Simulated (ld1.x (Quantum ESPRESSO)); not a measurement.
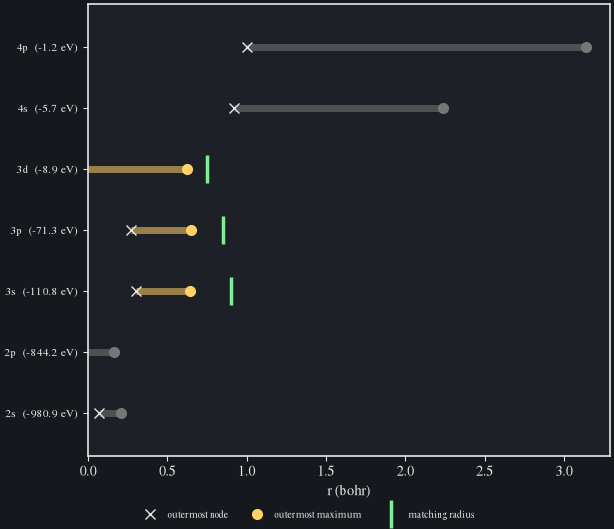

Figure 1. Outer shells of the all-electron reference atom: each bar runs from the outermost node (or the nucleus) to the outermost maximum of u(r); the tick is the radius chosen for the pseudo-wave. Shells without a tick have no pseudo-wave of their own. Levels, nodes and maxima are from ld1.x, scalar-relativistic.

- Radii against the shells: 3s: 0.90 bohr, outside the maximum; 3p: 0.85 bohr, outside the maximum; 3d: 0.75 bohr, outside the maximum.

## Run report: Ni, pseudopotential generation (part 1 of 2)

System: nickel (Ni, Z = 28), core [Ne], reference valence 3s2 3p6 3d8 4s2 4p0, valence charge 18.
Method: TM potential, PBEsol, scalar-relativistic, made with ld1.x (Quantum ESPRESSO) 7.5.

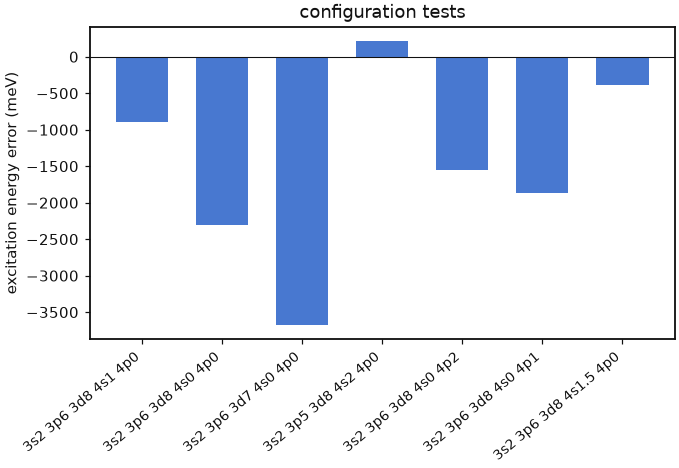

Figure 2. Errors, all-electron minus pseudo, of the energies of valence configurations relative to the unpolarised reference 3s2 3p6 3d8 4s2 4p0.

- Worst configuration: 3s2 3p6 3d7 4s0 4p0 (charge +3): the error is -3672 meV on an all-electron energy of +64.03 eV relative to the reference, or 5.7 %. Note that the pseudo-atom misses its own reference levels by up to 0.68 eV.
- Configurations within 10 meV and within 50 meV: 0 and 0 of 7.
- Errors in meV: 3s2 3p6 3d8 4s1 4p0: -900; 3s2 3p6 3d8 4s0 4p0: -2305; 3s2 3p6 3d7 4s0 4p0: -3672; 3s2 3p5 3d8 4s2 4p0: +213; 3s2 3p6 3d8 4s0 4p2: -1548; 3s2 3p6 3d8 4s0 4p1: -1860; 3s2 3p6 3d8 4s1.5 4p0: -393.

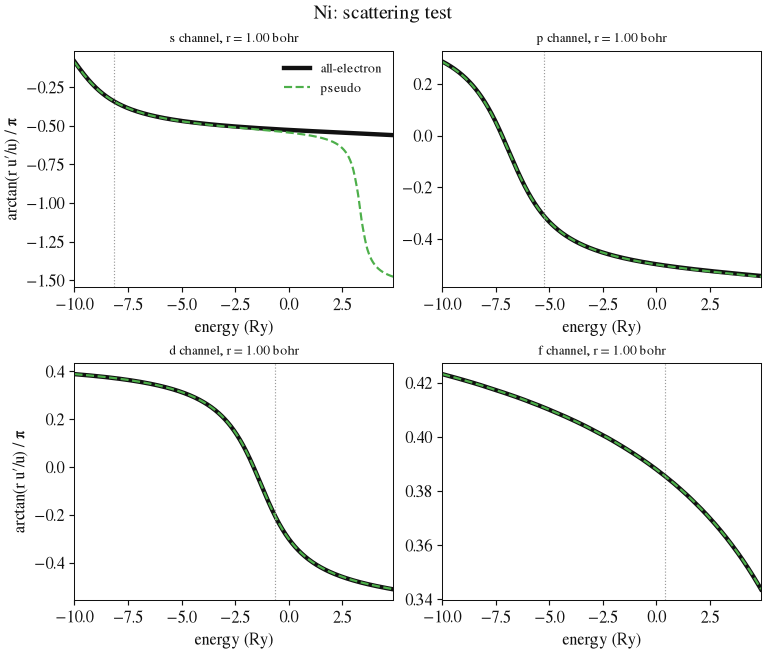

Figure 3. Unwrapped phase arctan(r u′/u) in units of π against energy, all-electron (solid) and pseudo (dashed); the pseudo phase is matched to the all-electron one at the reference energy. Here u = r R(r). The dotted line marks the reference energy of the channel.

- Ghost states: Going away from the reference energies, the phases part by more than π/2 in: s at about 3.4 Ry (above its reference energy, pseudo phase lower). Such a step is either a state that only one of the two atoms has or an ordinary level shifted in energy. The separate test gives: no ghost state below the valence levels in the s, p, d, f channels.
- Range over which the phases agree within 0.05 rad: s: up to about -0.1 Ry; p: over the whole range drawn; d: over the whole range drawn; f: over the whole range drawn.
- Poles, where the radial function vanishes at the test radius: s: all-electron at -2.9 Ry, pseudo at -3.3 Ry; p: all-electron at 0.2 Ry, pseudo at 0.1 Ry; d: all-electron at 4.2 Ry, pseudo at 4.3 Ry; f: all-electron at no energy in the range, pseudo at no energy in the range. The potential isn't sound: the pseudo-atom misses its own reference levels by up to 0.68 eV.

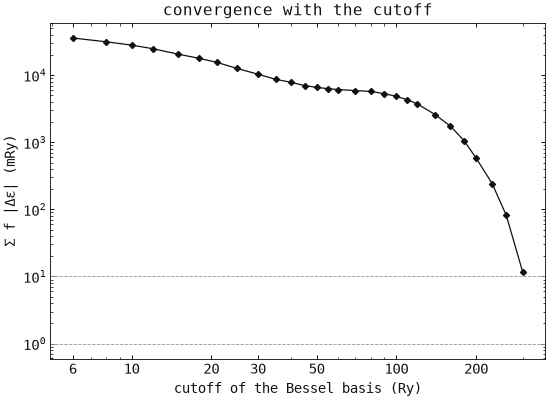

Figure 4. The pseudo-atom Hamiltonian at the reference potential is diagonalised in spherical Bessel functions (20 bohr box) up to the cutoff. Curve: occupation-weighted sum of the valence levels' distances from their values at 400 Ry.

- Error at 110 Ry: about 4300 mRy.
- Cutoffs for 10 and 1 mRy in the occupation-weighted sum of levels: over 300 Ry and over 300 Ry, on the ladder of cutoffs that was run.

Input and output of the run follow.

**Input file**
```
 &input
   title='Ni', zed=28., rel=1, dft='PBESOL', iswitch=3,
   config='[Ar] 3d8 4s2 4p0 4f-2',
   nld=4, rlderiv=1.00, eminld=-10.0, emaxld=5.0, deld=0.04
 /
 &inputp
   pseudotype=2, tm=.true., lloc=-1, rcloc=0.60,
   nlcc=.false.,
   file_pseudopw='Ni.UPF', file_wfcaegen='ae.wfc', file_wfcncgen='nc.wfc', file_beta='beta', file_chi='chi'
 /
4
3S  1  0   2.00   0.00  0.90  0.90  0.0
3P  2  1   6.00   0.00  0.85  0.85  0.0
3D  3  2   8.00   0.00  0.75  0.75  0.0
4F  4  3  -2.00   0.40  0.85  0.85  0.0
 &test
   configts(1)='3s2 3p6 3d8 4s2 4p0'
 /
```

**Input of the test run**
```
 &input
   title='Ni', zed=28., rel=1, dft='PBESOL', iswitch=2,
   config='[Ar] 3d8 4s2 4p0 4f-2'
 /
 &test
   file_pseudo='Ni.UPF', nconf=8,
   configts(1)='3s2 3p6 3d8 4s2 4p0',
   configts(2)='3s2 3p6 3d8 4s1 4p0',
   configts(3)='3s2 3p6 3d8 4s0 4p0',
   configts(4)='3s2 3p6 3d7 4s0 4p0',
   configts(5)='3s2 3p5 3d8 4s2 4p0',
   configts(6)='3s2 3p6 3d8 4s0 4p2',
   configts(7)='3s2 3p6 3d8 4s0 4p1',
   configts(8)='3s2 3p6 3d8 4s1.5 4p0'
 /
```

Launched with:
```bash
ld1.x < Ni.in > Ni.out
```

**Log**
```
     Program LD1 v.7.5
     --------------------------- All-electron run ----------------------------

     Ni
     scalar relativistic calculation

     atomic number is 28.00
     dft =PBESOL   lsd =0 sic =0 latt =0  beta=0.20 tr2=1.0E-14
     Exchange-correlation= PBESOL
                           (   1   4  10   8   0   0   0)
     mesh =1195 r(mesh) =  98.77016 a.u. xmin = -7.00 dx = 0.01250
     1 Ry =  13.60569312 eV, c = 137.03599908

     n l     nl                  e(Ry)          e(Ha)          e(eV)
     1 0     1S 1( 2.00)      -603.0081      -301.5041     -8204.3437
     2 0     2S 1( 2.00)       -72.0919       -36.0459      -980.8602
     2 1     2P 1( 6.00)       -62.0452       -31.0226      -844.1684
     3 0     3S 1( 2.00)        -8.1420        -4.0710      -110.7772
     3 1     3P 1( 6.00)        -5.2371        -2.6186       -71.2545
     3 2     3D 1( 8.00)        -0.6542        -0.3271        -8.9004
     4 0     4S 1( 2.00)        -0.4162        -0.2081        -5.6621
     4 1     4P 1( 0.00)        -0.0876        -0.0438        -1.1922

     final scf error:  5.1E-15 reached in  39 iterations

     Etot =   -3038.473244 Ry,   -1519.236622 Ha,  -41340.534517 eV

     Ekin =    3080.334450 Ry,    1540.167225 Ha,   41910.085242 eV
     Encl =   -7295.645835 Ry,   -3647.822917 Ha,  -99262.318363 eV
     Eh   =    1300.641018 Ry,     650.320509 Ha,   17696.122551 eV
     Exc  =    -123.802877 Ry,     -61.901438 Ha,   -1684.423945 eV

     normalization and overlap integrals

     s(1S/1S) =  1.000000  <r> =   0.0541  <r2> =    0.0039  r(max) =   0.0353
     s(2S/2S) =  1.000000  <r> =   0.2451  <r2> =    0.0709  r(max) =   0.2055
     s(2P/2P) =  1.000000  <r> =   0.2154  <r2> =    0.0570  r(max) =   0.1641
     s(3S/3S) =  1.000000  <r> =   0.7406  <r2> =    0.6339  r(max) =   0.6410
     s(3P/3P) =  1.000000  <r> =   0.7790  <r2> =    0.7171  r(max) =   0.6491
     s(3D/3D) =  1.000000  <r> =   1.0113  <r2> =    1.3894  r(max) =   0.6252
     s(4S/4S) =  1.000000  <r> =   2.7945  <r2> =    9.1358  r(max) =   2.2374
     s(4P/4P) =  1.000000  <r> =   4.3319  <r2> =   22.9842  r(max) =   3.1355

     ------------------------ End of All-electron run ------------------------

     --------------------- Generating NC pseudopotential ---------------------

      Generating local potential from pseudized AE potential:
      Matching radius rcloc =   0.6000

      Local pseudo, rcloc= 0.602 Estimated cut-off energy=    67.19 Ry

      Wfc   3S  rcut= 0.898  Using Troullier-Martins method

      Wfc   3P  rcut= 0.855  Using Troullier-Martins method

      Wfc   3D  rcut= 0.754  Using Troullier-Martins method

      Wfc   4F  rcut= 0.855  Using Troullier-Martins method

     ------------------- End of pseudopotential generation -------------------

     --------------------------- All-electron run ----------------------------

     Ni
     scalar relativistic calculation

     atomic number is 28.00
     dft =PBESOL   lsd =0 sic =0 latt =0  beta=0.20 tr2=1.0E-14
     Exchange-correlation= PBESOL
                           (   1   4  10   8   0   0   0)
     mesh =1195 r(mesh) =  98.77016 a.u. xmin = -7.00 dx = 0.01250
     1 Ry =  13.60569312 eV, c = 137.03599908

     n l     nl                  e(Ry)          e(Ha)          e(eV)
     1 0     1S 1( 2.00)      -603.0081      -301.5041     -8204.3437
     2 0     2S 1( 2.00)       -72.0919       -36.0459      -980.8602
     2 1     2P 1( 6.00)       -62.0452       -31.0226      -844.1684
     3 0     3S 1( 2.00)        -8.1420        -4.0710      -110.7772
     3 1     3P 1( 6.00)        -5.2371        -2.6186       -71.2545
     3 2     3D 1( 8.00)        -0.6542        -0.3271        -8.9004
     4 0     4S 1( 2.00)        -0.4162        -0.2081        -5.6621
     4 1     4P 1( 0.00)        -0.0876        -0.0438        -1.1922

     final scf error:  5.1E-15 reached in  39 iterations

     Etot =   -3038.473244 Ry,   -1519.236622 Ha,  -41340.534517 eV

     Ekin =    3080.334450 Ry,    1540.167225 Ha,   41910.085242 eV
     Encl =   -7295.645835 Ry,   -3647.822917 Ha,  -99262.318363 eV
     Eh   =    1300.641018 Ry,     650.320509 Ha,   17696.122551 eV
     Exc  =    -123.802877 Ry,     -61.901438 Ha,   -1684.423945 eV

     normalization and overlap integrals

     s(1S/1S) =  1.000000  <r> =   0.0541  <r2> =    0.0039  r(max) =   0.0353
     s(2S/2S) =  1.000000  <r> =   0.2451  <r2> =    0.0709  r(max) =   0.2055
     s(2P/2P) =  1.000000  <r> =   0.2154  <r2> =    0.0570  r(max) =   0.1641
     s(3S/3S) =  1.000000  <r> =   0.7406  <r2> =    0.6339  r(max) =   0.6410
     s(3P/3P) =  1.000000  <r> =   0.7790  <r2> =    0.7171  r(max) =   0.6491
     s(3D/3D) =  1.000000  <r> =   1.0113  <r2> =    1.3894  r(max) =   0.6252
     s(4S/4S) =  1.000000  <r> =   2.7945  <r2> =    9.1358  r(max) =   2.2374
     s(4P/4P) =  1.000000  <r> =   4.3319  <r2> =   22.9842  r(max) =   3.1355

     ------------------------ End of All-electron run ------------------------

     Computing logarithmic derivative in   0.99907
     Computing logarithmic derivative in   0.99907
     Computing the partial wave expansion
     R is outside the sphere for l=    0 j= 0.00
     R is outside the sphere for l=    1 j= 0.00
     R is outside the sphere for l=    2 j= 0.00
     R is outside the sphere for l=    3 j= 0.00

     ---------------------- Testing the pseudopotential ----------------------

     Ni
     scalar relativistic calculation

     atomic number is 28.00   valence charge is 18.00
     dft =PBESOL   lsd =0 sic =0 latt =0  beta=0.20 tr2=1.0E-14
     mesh =1195 r(mesh) =  98.77016 xmin = -7.00 dx = 0.01250

     n l     nl             e AE (Ry)        e PS (Ry)    De AE-PS (Ry)
     1 0     3S   1( 2.00)       -8.14198       -8.14208        0.00010
     2 1     3P   1( 6.00)       -5.23711       -5.23724        0.00014
     3 2     3D   1( 8.00)       -0.65417       -0.65407       -0.00010
     2 0     4S   1( 2.00)       -0.41616       -0.46584        0.04968  !
     3 1     4P   1( 0.00)       -0.08762       -0.08840        0.00078

     eps = 7.6E-15  iter = 67

     Etot =   -3038.473244 Ry,   -1519.236622 Ha,  -41340.534517 eV
     Etotps =  -342.025858 Ry,    -171.012929 Ha,   -4653.498871 eV

     Ekin =     203.640277 Ry,     101.820139 Ha,    2770.667121 eV
     Encl =    -844.219978 Ry,    -422.109989 Ha,  -11486.197950 eV
     Ehrt =     298.366674 Ry,     149.183337 Ha,    4059.485401 eV
     Ecxc =     -32.822740 Ry,     -16.411370 Ha,    -446.576129 eV
     Epseu=      33.009909 Ry,      16.504954 Ha,     449.122686 eV

     ---------------------- End of pseudopotential test ----------------------
```

**Output of the test run (extracts)**
```
     ---------------------- Testing the pseudopotential ----------------------

     Ni
     scalar relativistic calculation

     atomic number is 28.00   valence charge is 18.00
     dft =PBESOL   lsd =0 sic =0 latt =0  beta=0.20 tr2=1.0E-14
     mesh =1195 r(mesh) =  98.77016 xmin = -7.00 dx = 0.01250

     n l     nl             e AE (Ry)        e PS (Ry)    De AE-PS (Ry)
     1 0     3S   1( 2.00)       -8.14198       -8.14208        0.00010
     2 1     3P   1( 6.00)       -5.23711       -5.23724        0.00014
     3 2     3D   1( 8.00)       -0.65417       -0.65407       -0.00010
     2 0     4S   1( 2.00)       -0.41616       -0.46584        0.04968  !
     3 1     4P   1( 0.00)       -0.08762       -0.08840        0.00078

     eps = 5.0E-15  iter = 27

     Etot =   -3038.473244 Ry,   -1519.236622 Ha,  -41340.534517 eV
     Etotps =  -342.025858 Ry,    -171.012929 Ha,   -4653.498869 eV

     Ekin =     203.640277 Ry,     101.820139 Ha,    2770.667123 eV
     Encl =    -844.219978 Ry,    -422.109989 Ha,  -11486.197949 eV
     Ehrt =     298.366674 Ry,     149.183337 Ha,    4059.485401 eV
     Ecxc =     -32.822740 Ry,     -16.411370 Ha,    -446.576129 eV
     Epseu=      33.009909 Ry,      16.504954 Ha,     449.122686 eV

     ---------------------- End of pseudopotential test ----------------------

     ---------------------- Testing the pseudopotential ----------------------

     Ni
     scalar relativistic calculation

     atomic number is 28.00   valence charge is 18.00
     dft =PBESOL   lsd =0 sic =0 latt =0  beta=0.20 tr2=1.0E-14
     mesh =1195 r(mesh) =  98.77016 xmin = -7.00 dx = 0.01250

     n l     nl             e AE (Ry)        e PS (Ry)    De AE-PS (Ry)
     1 0     3S   1( 2.00)       -8.81180       -8.85186        0.04005  !
     2 1     3P   1( 6.00)       -5.90798       -5.94839        0.04042  !
     3 2     3D   1( 8.00)       -1.31961       -1.35829        0.03867  !
     2 0     4S   1( 1.00)       -0.96845       -1.05174        0.08329  !
     3 1     4P   1( 0.00)       -0.55314       -0.56821        0.01507  !

     eps = 7.1E-15  iter = 28

     Etot =   -3037.787020 Ry,   -1518.893510 Ha,  -41331.197968 eV
     Etotps =  -341.273490 Ry,    -170.636745 Ha,   -4643.262382 eV
     dEtot_ae =       0.686224 Ry
     dEtot_ps =       0.752368 Ry,   Delta E=      -0.066144 Ry

     Ekin =     204.706226 Ry,     102.353113 Ha,    2785.170092 eV
     Encl =    -830.911127 Ry,    -415.455563 Ha,  -11305.121801 eV
     Ehrt =     286.040313 Ry,     143.020157 Ha,    3891.776722 eV
     Ecxc =     -32.424931 Ry,     -16.212466 Ha,    -441.163662 eV
     Epseu=      31.316028 Ry,      15.658014 Ha,     426.076265 eV

     ---------------------- End of pseudopotential test ----------------------

     ---------------------- Testing the pseudopotential ----------------------

     Ni
     scalar relativistic calculation

     atomic number is 28.00   valence charge is 18.00
     dft =PBESOL   lsd =0 sic =0 latt =0  beta=0.20 tr2=1.0E-14
     mesh =1195 r(mesh) =  98.77016 xmin = -7.00 dx = 0.01250

     n l     nl             e AE (Ry)        e PS (Ry)    De AE-PS (Ry)
     1 0     3S   1( 2.00)       -9.58546       -9.67868        0.09322  !
     2 1     3P   1( 6.00)       -6.68239       -6.77637        0.09398  !
     3 2     3D   1( 8.00)       -2.08291       -2.17287        0.08996  !
     2 0     4S   1( 0.00)       -1.57641       -1.70133        0.12492  !
     3 1     4P   1( 0.00)       -1.08772       -1.12459        0.03686  !

     eps = 4.7E-15  iter =191

     Etot =   -3036.518386 Ry,   -1518.259193 Ha,  -41313.937317 eV
     Etotps =  -339.901615 Ry,    -169.950807 Ha,   -4624.597059 eV
     dEtot_ae =       1.954858 Ry
     dEtot_ps =       2.124244 Ry,   Delta E=      -0.169386 Ry

     Ekin =     206.100636 Ry,     103.050318 Ha,    2804.142012 eV
     Encl =    -814.908640 Ry,    -407.454320 Ha,  -11087.396878 eV
     Ehrt =     272.443983 Ry,     136.221992 Ha,    3706.789231 eV
     Ecxc =     -32.018401 Ry,     -16.009201 Ha,    -435.632542 eV
     Epseu=      28.480807 Ry,      14.240403 Ha,     387.501117 eV

     ---------------------- End of pseudopotential test ----------------------

     ---------------------- Testing the pseudopotential ----------------------

     Ni
     scalar relativistic calculation

     atomic number is 28.00   valence charge is 18.00
     dft =PBESOL   lsd =0 sic =0 latt =0  beta=0.20 tr2=1.0E-14
     mesh =1195 r(mesh) =  98.77016 xmin = -7.00 dx = 0.01250

     n l     nl             e AE (Ry)        e PS (Ry)    De AE-PS (Ry)
     1 0     3S   1( 2.00)      -11.04312      -11.15740        0.11429  !
     2 1     3P   1( 6.00)       -8.12347       -8.23777        0.11430  !
     3 2     3D   1( 7.00)       -3.45662       -3.56656        0.10995  !
     2 0     4S   1( 0.00)       -2.43992       -2.64297        0.20306  !
     3 1     4P   1( 0.00)       -1.84973       -1.89954        0.04981  !

     eps = 9.6E-15  iter = 84

     Etot =   -3033.766837 Ry,   -1516.883419 Ha,  -41276.500594 eV
     Etotps =  -337.049530 Ry,    -168.524765 Ha,   -4585.792467 eV
     dEtot_ae =       4.706407 Ry
     dEtot_ps =       4.976329 Ry,   Delta E=      -0.269922 Ry

     Ekin =     200.253368 Ry,     100.126684 Ha,    2724.585868 eV
     Encl =    -786.405858 Ry,    -393.202929 Ha,  -10699.596771 eV
     Ehrt =     249.854069 Ry,     124.927034 Ha,    3399.437786 eV
     Ecxc =     -30.672432 Ry,     -15.336216 Ha,    -417.319698 eV
     Epseu=      29.921324 Ry,      14.960662 Ha,     407.100348 eV

     ---------------------- End of pseudopotential test ----------------------

     ---------------------- Testing the pseudopotential ----------------------

     Ni
     scalar relativistic calculation

     atomic number is 28.00   valence charge is 18.00
     dft =PBESOL   lsd =0 sic =0 latt =0  beta=0.20 tr2=1.0E-14
     mesh =1195 r(mesh) =  98.77016 xmin = -7.00 dx = 0.01250

     n l     nl             e AE (Ry)        e PS (Ry)    De AE-PS (Ry)
     1 0     3S   1( 2.00)       -9.40225       -9.36028       -0.04197  !
     2 1     3P   1( 5.00)       -6.48317       -6.44056       -0.04261  !
     3 2     3D   1( 8.00)       -1.82450       -1.78951       -0.03499  !
     2 0     4S   1( 2.00)       -1.11166       -1.20279        0.09113  !
     3 1     4P   1( 0.00)       -0.64662       -0.64422       -0.00240

     eps = 8.8E-15  iter = 64

     Etot =   -3032.637809 Ry,   -1516.318905 Ha,  -41261.139389 eV
     Etotps =  -336.206083 Ry,    -168.103042 Ha,   -4574.316796 eV
     dEtot_ae =       5.835434 Ry
     dEtot_ps =       5.819775 Ry,   Delta E=       0.015659 Ry

     Ekin =     209.226039 Ry,     104.613019 Ha,    2846.665280 eV
     Encl =    -823.455168 Ry,    -411.727584 Ha,  -11203.678317 eV
     Ehrt =     278.391229 Ry,     139.195614 Ha,    3787.705627 eV
     Ecxc =     -31.595084 Ry,     -15.797542 Ha,    -429.873016 eV
     Epseu=      31.226901 Ry,      15.613450 Ha,     424.863629 eV

     ---------------------- End of pseudopotential test ----------------------
```

(Continued in part 2.) Outcome of the run: generated; the pseudo-atom misses its reference levels by up to 0.68 eV (4s, which has no pseudo-wave of its own).

Run time: the calculation behind this took 2 s of wall time on one thread (processor not recorded).
